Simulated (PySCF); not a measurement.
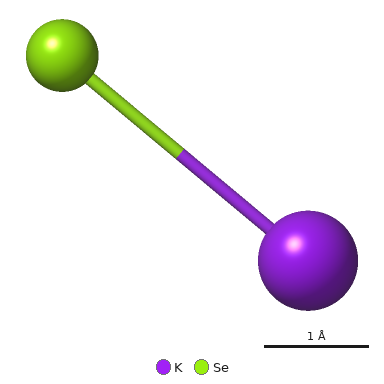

A diatomic species, drawn at its HSE06/STO-3G (UKS) bond length. State: charge +1, triplet. Singly occupied orbitals: π↑↑. Program: PySCF 2.14.0; non-relativistic.

Give the equilibrium distance and the harmonic wavenumber with CCSD(T)/STO-3G (UHF); CCSD/STO-3G (UHF); HSE06/STO-3G (UKS); PBE/STO-3G (UKS).

The species is KSe(+).

```json
{"level": "CCSD(T)/STO-3G (UHF)", "r_e (Å)": "3.118", "ω_e (cm⁻¹)": "214"}
{"level": "CCSD/STO-3G (UHF)", "r_e (Å)": "3.119", "ω_e (cm⁻¹)": "214"}
{"level": "HSE06/STO-3G (UKS)", "r_e (Å)": "3.102", "ω_e (cm⁻¹)": "205"}
{"level": "PBE/STO-3G (UKS)", "r_e (Å)": "3.109", "ω_e (cm⁻¹)": "202"}
```

The run warned: fragment energies failed.
